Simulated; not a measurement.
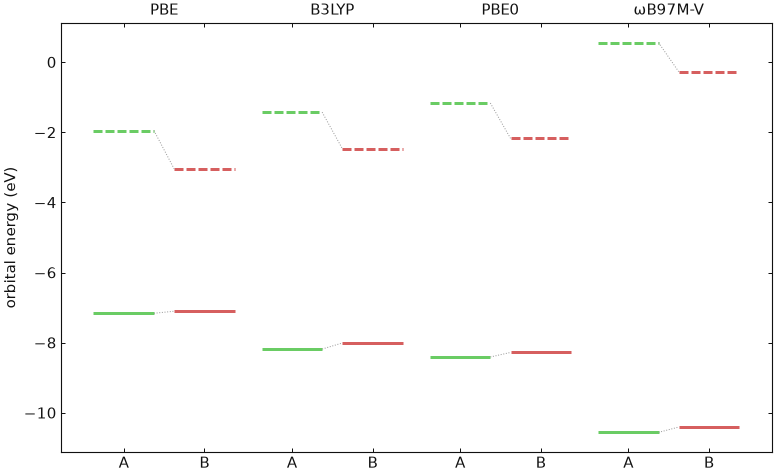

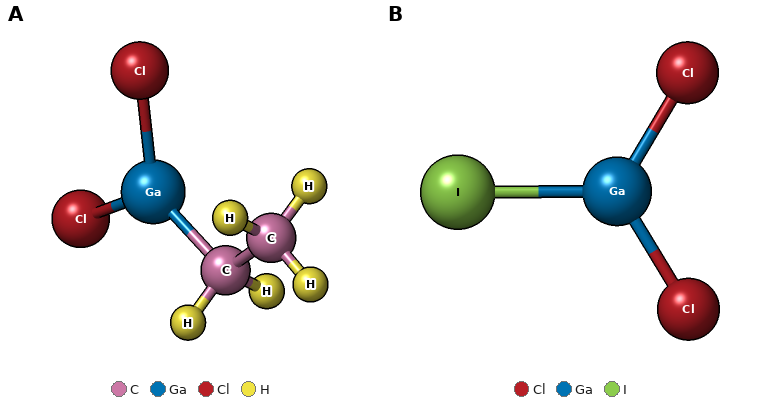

One change: A, C₂H₅Cl₂Ga (SMILES C[CH2][Ga]([Cl])[Cl]), becomes B, GaICl₂ (SMILES [Cl][Ga]([Cl])[I]). C₂H₅ on Ga is replaced by I. HOMO (solid) and LUMO (dashed) computed in def2-TZVPP at PBE0-D4/def2-TZVP geometries, both minima by their frequencies, gas phase. Empty levels above zero depend strongly on the basis.

### What does the change do to HOMO and LUMO?

PBE: the HOMO rises by 0.06 eV, the LUMO falls by 1.09 eV, and the separation goes from 5.21 to 4.06 eV. B3LYP: the HOMO rises by 0.17 eV, the LUMO falls by 1.04 eV, and the separation goes from 6.76 to 5.54 eV. PBE0: the HOMO rises by 0.13 eV, the LUMO falls by 1.01 eV, and the separation goes from 7.24 to 6.11 eV. ωB97M-V: the HOMO rises by 0.15 eV, the LUMO falls by 0.83 eV, and the separation goes from 11.12 to 10.14 eV.

### Do the functionals agree on the effect?

They agree on the direction for both levels; the HOMO shift lies between 0.06 and 0.17 eV and the LUMO shift between −1.09 and −0.83 eV, while the separations themselves differ by up to 6.1 eV between functionals.

Known limits of this run: core potentials past krypton; spin-orbit coupling is left out, and with I it can shift these values; one conformer of each flexible molecule.
